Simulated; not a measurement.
C₂H₇NSi: several calculations on one system

### Relaxation

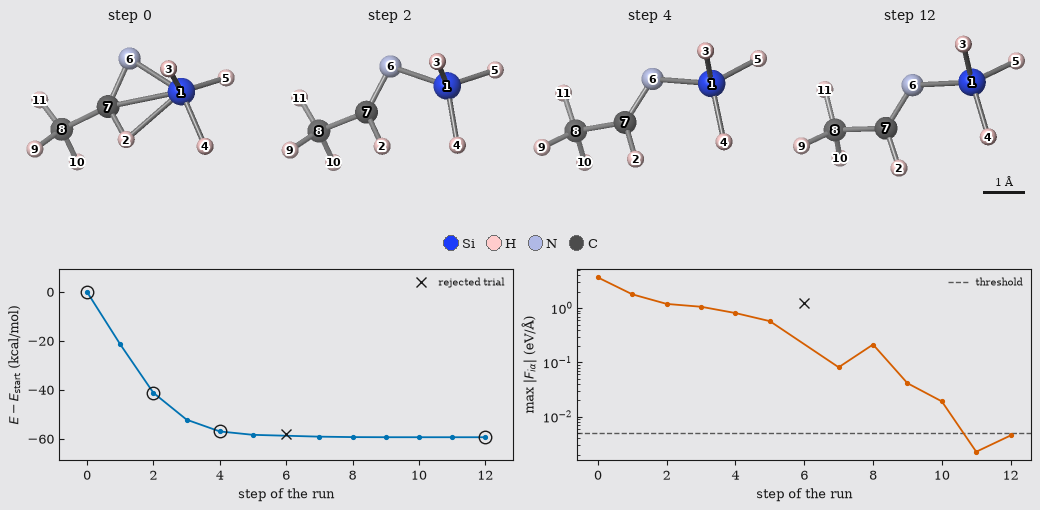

Frames of a relaxation of C2H7NSi (started from a transition state, displaced along its imaginary mode), marked on the history of the run. A ball-and-stick model, seen at a tilt.

Method: RKS PBE0-D4/def2-TZVP.

The input:
```yaml
crystal:
  periodic: [false, false, false]
  atoms:
    - {symbol: Si, position_ang: [-0.350409, 1.017211, -1.284874]}
    - {symbol: H, position_ang: [-0.393803, -0.572882, -0.389990]}
    - {symbol: H, position_ang: [0.655120, 0.810225, -2.358323]}
    - {symbol: H, position_ang: [-1.472089, 0.226408, -2.088472]}
    - {symbol: H, position_ang: [-1.083934, 2.208296, -1.004917]}
    - {symbol: N, position_ang: [0.776627, 1.065790, 0.035263]}
    - {symbol: C, position_ang: [0.294576, -0.105969, 0.279261]}
    - {symbol: C, position_ang: [0.398033, -0.973161, 1.495392]}
    - {symbol: H, position_ang: [0.711858, -1.960034, 1.127420]}
    - {symbol: H, position_ang: [-0.611743, -1.100212, 1.943188]}
    - {symbol: H, position_ang: [1.075863, -0.615672, 2.246052]}
basis:
  gaussian: {orbitals: def2-TZVP}
hamiltonian: {xc: pbe0, dispersion: d4}
relax: {f_tol: 0.005, max_steps: 200}
```

Command:
```bash
dft run in.yaml --threads 4 --pin off --events-out ev --progress --plain --max-ram 9574MiB
```

Describe the path.

After 11 accepted moves (12 points after the start) the energy has fallen by 59.3 kcal/mol. The largest force component goes from 3.7 to 0.0045 eV/Å. The line search rejected the trial step at point 6 of the run, counted from 0. The largest move after the best rigid fit is that of H2, 0.75 Å. By element the largest moves are H 0.75 Å, N 0.67 Å, C 0.54 Å, Si 0.41 Å. Among the contacts that change: Si1–H2 1.825 → 2.864 Å, Si1–C7 2.031 → 2.656 Å, Si1–H4 1.590 → 1.496 Å, Si1–H5 1.427 → 1.485 Å. Bond angles that change, for instance: Si1–N6–C7 82.9° → 124.0°, H4–Si1–N6 148.8° → 112.3°, H3–Si1–H5 127.3° → 109.1°. The run took 30 s on 4 threads of Arm Neoverse V2, on a shared host. From step 0 to 2: H5 moves most (0.33 Å), energy −41.2 kcal/mol. From step 2 to 4: H2 moves most (0.36 Å), energy −15.8 kcal/mol. From step 4 to 12: H atoms move most (0.33 Å), energy −2.37 kcal/mol.

### Relaxation

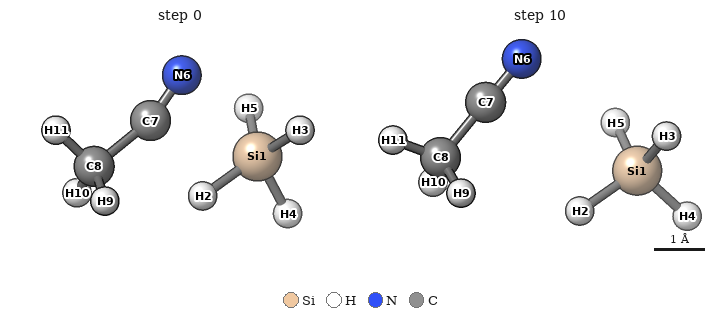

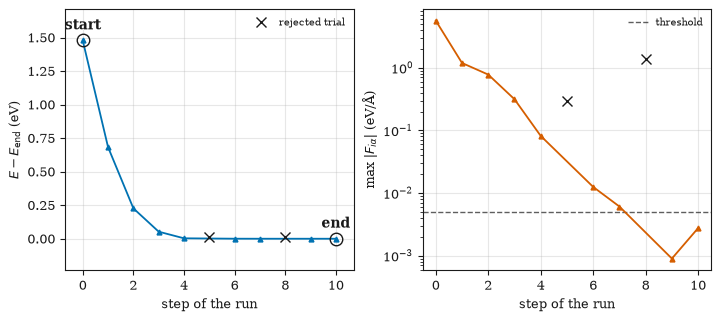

First and last geometry of a relaxation of C2H7NSi (started from a transition state, displaced along its imaginary mode), with the history of the run. Style: ball-and-stick. Shown at a tilt.

Method: RKS PBE0-D4/def2-TZVP. Settings: force threshold 0.005 eV/Å; at most 200 steps.

Q: What do the curves and the structures tell?

A: It converged. The atom that moves furthest after the best rigid fit is H4 (0.82 Å). Largest moves by element: H 0.82 Å, C 0.71 Å, N 0.61 Å, Si 0.56 Å. Some distances before and after: Si1–C7 2.462 → 3.689 Å, Si1–N6 2.388 → 3.533 Å, Si1–H5 1.572 → 1.482 Å, C7–C8 1.512 → 1.449 Å. Among the angles between lasting bonds that change: N6–C7–C8 162.1° → 179.6°, H2–Si1–H4 93.0° → 108.1°, H2–Si1–H5 121.9° → 109.5°. Over 8 accepted moves (10 points after the start) the energy falls by 1.478 eV. Largest force component: 5.7 eV/Å at the start, 0.0028 eV/Å at the end. The line search rejected the trial steps at points 5, 8 of the run, counted from 0.

### Reaction

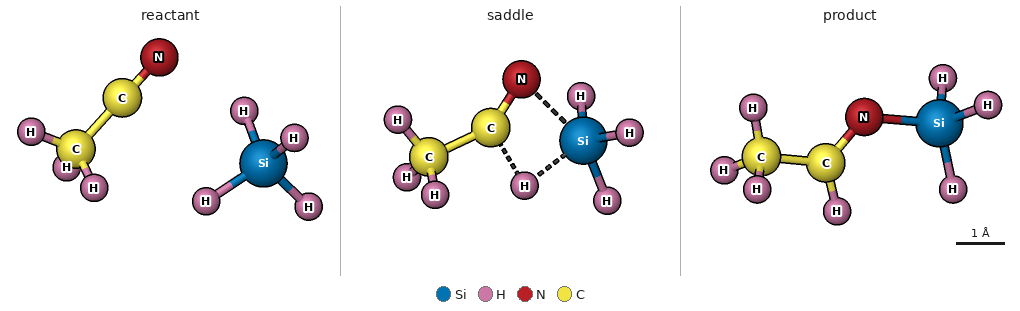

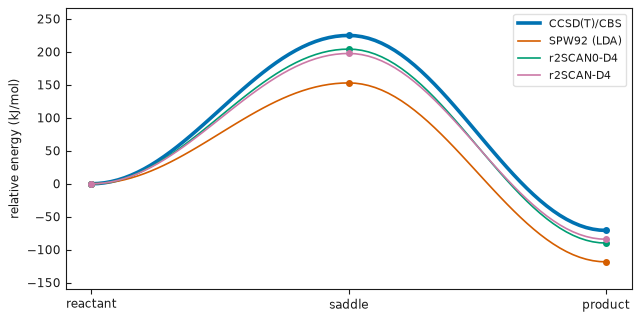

A reaction step of C2H7NSi, with its energy diagram. The picture is a ball-and-stick view, seen at a tilt. Dashed sticks mark bonds that form or break.

Stationary points at PBE0-D4/def2-TZVP, single-point energies with CCSD(T)/CBS, SPW92 (LDA), r2SCAN0-D4, r2SCAN-D4 (def2-TZVPP where no basis is named). The energies are electronic, without zero-point or thermal terms, and both ends are the minima reached downhill from the saddle, with any fragments still in contact. CCSD(T)/CBS stands for a frozen-core estimate: MP2 correlation extrapolated from def2-TZVPP and def2-QZVPP, CCSD(T) minus MP2 from the smaller set.

Question: Describe the step and its energetics.

Answer: Counted by bonded pieces, the reactant holds C₂H₃N + SiH₄ and the product holds C₂H₇NSi. From the reactant over the saddle to the product, bonds form: N–Si (3.53 → 2.05 → 1.74 Å), C–H (3.10 → 1.48 → 1.11 Å). A bond breaks: H–Si (1.49 → 1.64 → 2.86 Å). The saddle has one imaginary mode, 825i cm⁻¹. With CCSD(T)/CBS the barrier is 225.0 kJ/mol from the reactant and 295.7 kJ/mol from the product, and the product lies 70.8 kJ/mol below the reactant.

```csv
level,barrier from the reactant (kJ/mol),barrier from the product (kJ/mol),the product less the reactant (kJ/mol)
CCSD(T)/CBS,225.0,295.7,−70.8
SPW92 (LDA),152.9,271.4,−118.5
r2SCAN0-D4,204.2,294.2,−90.0
r2SCAN-D4,197.6,281.8,−84.2
```

Against CCSD(T)/CBS, r2SCAN0-D4 comes closest on the barrier from the reactant (−20.7 kJ/mol) and SPW92 (LDA) misses most (−72.0 kJ/mol).

Limits of the set-up: the start holds two separate molecules, 3.0 Å apart at their closest, whose relative position is a soft coordinate.

### Path

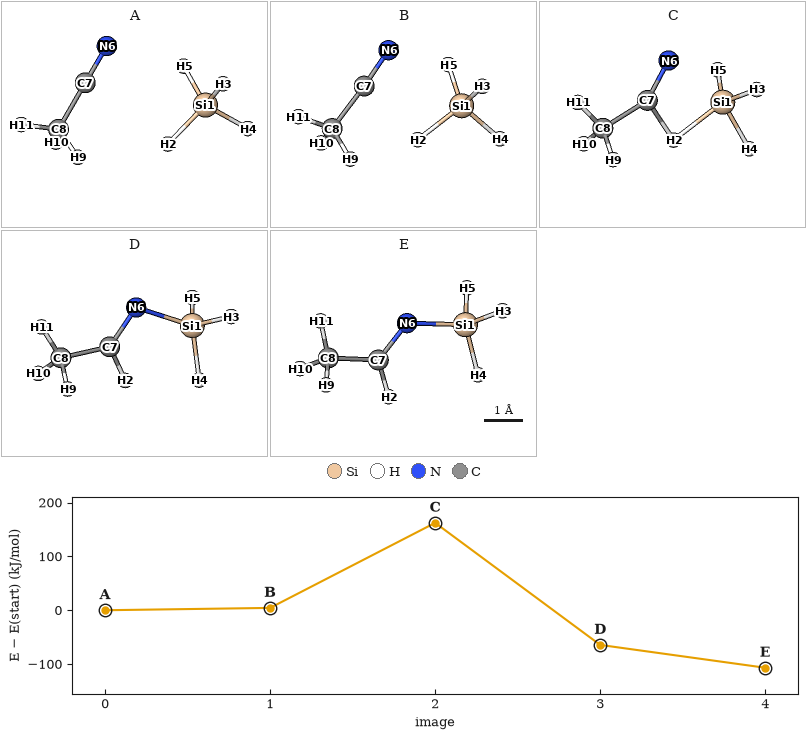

A nudged-elastic-band calculation for C₂H₇NSi, made up of SiH4 and C2H3N. Images are numbered from 0 (start) to 4 (end). Frames A to E are images 0, 1, 2, 3, 4. Style: ball-and-stick. Shown at a tilt.

All numbers below come from RKS SPW92 (LDA)/cc-pVDZ. Settings: 3 movable images; climbing image.

**Read off the barrier and say what moves.**

Breaking: Si1–H2 (1.49 → 1.68 at the top → 2.86 Å). Forming: H2–C7 (3.10 → 1.47 at the top → 1.11 Å), Si1–N6 (3.53 → 2.07 at the top → 1.74 Å). The energy climbs by 162.4 kJ/mol to image 2 and then falls by 269.2 kJ/mol, so the end point sits at −106.8 kJ/mol. The band converged in 13 iterations. The largest component of the band force went from 3.5 to 0.036 eV/Å. The climbing image converged on the top of the path. The largest force component is 2.18 eV/Å at the start and 0.60 eV/Å at the end; unless such forces sit on atoms held in place, that end is no minimum, and the barrier measured from it can be far off.

Limits of the set-up: the start holds two separate molecules, 3.0 Å apart at their closest, whose relative position is a soft coordinate and is computed without a dispersion correction.

The run took 35 s on 4 threads of Arm Neoverse V2 (shared host).
